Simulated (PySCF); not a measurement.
**At₅ (charge +1): single-point calculation**

The run: single-point calculation of At₅, charge +1, multiplicity 3. Method and program: UKS B3LYP, At def2-SVP with ECP60; non-relativistic Hamiltonian with a scalar-relativistic core potential; density fitting (PySCF 2.14.0).

It belongs to a series of runs on one base structure; here: finer grid at the relaxed geometry.

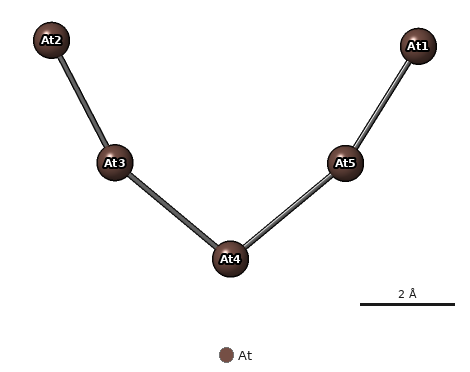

Figure 1. The structure (ball-and-stick view, seen on its broad side; atoms are numbered from 1 in the order of the input). Bond lengths as drawn: At–At 2.96 to 3.23 Å.

The input
```python
mol = gto.M(atom='''
At     3.93931    -2.03384     0.00000
At    -0.73810     4.30795     0.00000
At    -2.01447     1.63321    -0.00001
At    -2.16411    -1.59374     0.00001
At     0.97737    -2.31357    -0.00001''',
    basis={'At': 'def2-SVP'},
    ecp={'At': 'def2-SVP'},
    charge=1, spin=2)
mf = dft.UKS(mol, xc='B3LYP')
mf.grids.atom_grid = (75, 302)  # f atoms: at least (60, 302), unpruned
mf = mf.density_fit()  # At def2-universal-JKFIT
mf.conv_tol = 1e-09; mf.max_cycle = 55
mf.kernel(dm0)
```

The script is an equivalent of the set-up of the self-consistent field. The run itself was carried out by a driver, which started from the orbitals of the step before it where there was one and computed the further properties.

Machine: 4 threads of Intel Xeon @ 2.90GHz (Ice Lake), 64 GiB of memory available, shared host.

Run as:
```bash
OMP_NUM_THREADS=4 python <driver script>
```

What the program printed
```
init E= -1312.61508965187
  HOMO = -0.379288875181  LUMO = -0.349798757955  gap/eV = 0.80247
cycle= 1 E= -1312.61508968151  delta_E= -2.96e-08  |g|= 0.000213  |ddm|= 0.000746
  HOMO = -0.379268867419  LUMO = -0.349806405033  gap/eV = 0.80171
cycle= 2 E= -1312.61508929423  delta_E= 3.87e-07  |g|= 0.000659  |ddm|= 0.00179
  HOMO = -0.379288528227  LUMO = -0.349800273307  gap/eV = 0.80242
cycle= 3 E= -1312.61508971633  delta_E= -4.22e-07  |g|= 9.67e-05  |ddm|= 0.00143
  HOMO = -0.379285062907  LUMO = -0.349801419373  gap/eV = 0.80229
cycle= 4 E= -1312.61508972544  delta_E= -9.11e-09  |g|= 9.62e-06  |ddm|= 0.000206
  HOMO = -0.379285211953  LUMO = -0.349800530244  gap/eV = 0.80232
cycle= 5 E= -1312.61508972553  delta_E= -9.23e-11  |g|= 5.6e-06  |ddm|= 3.87e-05
  HOMO = -0.379284832906  LUMO = -0.349801423753  gap/eV = 0.80228
Extra cycle  E= -1312.61508972546  delta_E= 7.55e-11  |g|= 1.11e-05  |ddm|= 4.28e-05
converged SCF energy = -1312.61508972546  <S^2> = 2.0083318  2S+1 = 3.0055494
```

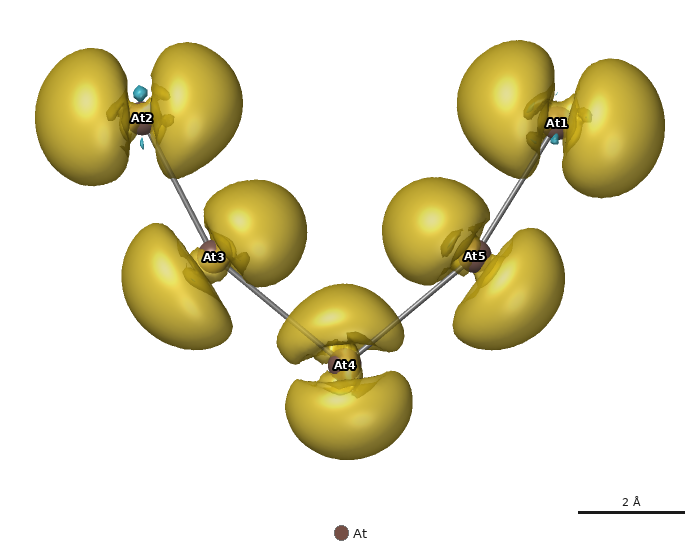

Figure 2. Isosurfaces of the spin density at +0.008 (yellow) and −0.008 e/Å³ (cyan), seen face on. The unpaired spin (2 electrons) lies mostly on At1 (about 0.5), At2 (about 0.5), At3 (about 0.4), At5 (about 0.4) and At4 (about 0.2), in electrons by Hirshfeld's partition.

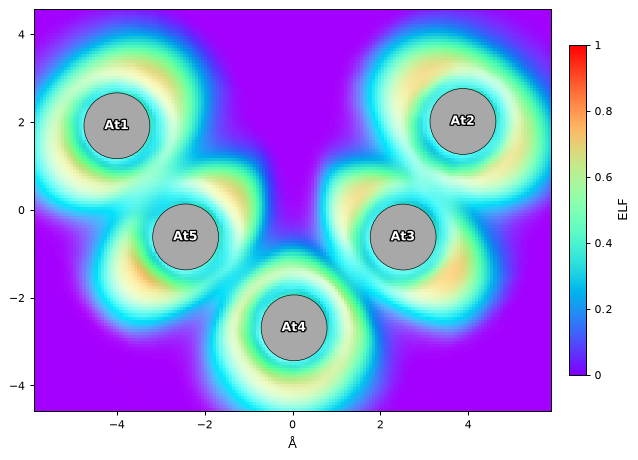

Figure 3. Electron localisation function on the molecular plane. Grey discs, where drawn, cover atomic cores. At–At (2.96 Å): the ELF is about 0.45 at the midpoint and 0.30 at its lowest between the atoms. At–At (3.22 Å): the ELF peaks at about 0.60 in the valence shell of At, 1.3 Å from its nucleus, and drops to about 0.30 between the two atoms.

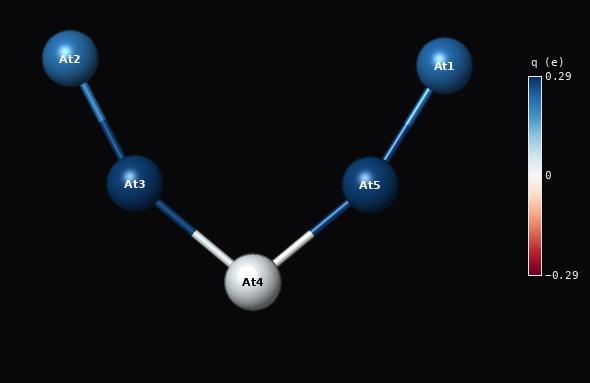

Figure 4. Mulliken charges, as the colour of each atom (ball-and-stick view, seen on its broad side; atoms are numbered from 1 in the order of the input). By element: At +0.02 to +0.27 e.

Key numbers

```csv
quantity,value
outcome,converged
total energy,−1312.615090 hartree
⟨S²⟩,2.008
largest force (length of the vector),0.023 eV/Å
wall time,32 s (CPU time 2.1 min)
peak memory,1.5 GiB
```
